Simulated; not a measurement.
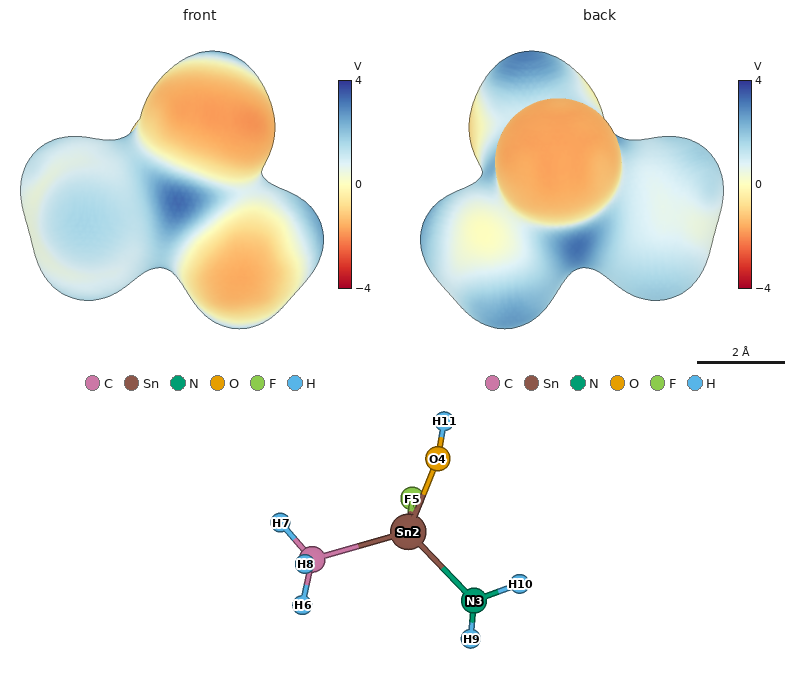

Figure 1: CH$_{6}$FNOSn (SMILES [CH3][Sn]([NH2])([OH])[F]). The electrostatic potential painted on the density surface at 0.004 e/bohr³, seen from the front and from behind; the colour scale runs from red (negative) to blue (positive). The bare structure is drawn below in the same view.

Geometry: PBE0-D4/def2-TZVP; core potentials replace the inner electrons of Sn.

These are results of RKS PBE0-D4/def2-TZVPP, not measurements.

```xyz
11

C    -1.3018    1.1458   -0.4756
Sn    0.2055   -0.1128    0.3019
N     1.3415   -1.0354   -1.0618
O    -0.4441   -1.5308    1.4751
F     1.2837    0.9499    1.5090
H    -0.8835    1.7876   -1.2502
H    -1.6987    1.7584    0.3326
H    -2.0958    0.5316   -0.8987
H     1.9063   -0.4241   -1.6362
H     1.9402   -1.7477   -0.6643
H    -0.1880   -1.3797    2.3888
```

Which sites attract a positive test charge, and which a negative one?

A positive charge is drawn to the negative regions and a negative charge to the positive ones. The most negative region (about −1.8 V) lies over O4, the most positive (about +3.2 V) over Sn2. O4 is a likely acceptor of a hydrogen bond.

Cost: the PBE0-D4/def2-TZVPP single point behind this (11 atoms in its input) took 2.1 s (wall time) on 4 threads of Intel Xeon Platinum 8488C. The command was `dft run in.yaml --threads 4 --pin off --events-out ev --progress --plain --max-ram 10444MiB`. The host was shared, so the time is rough. The program was a development build.
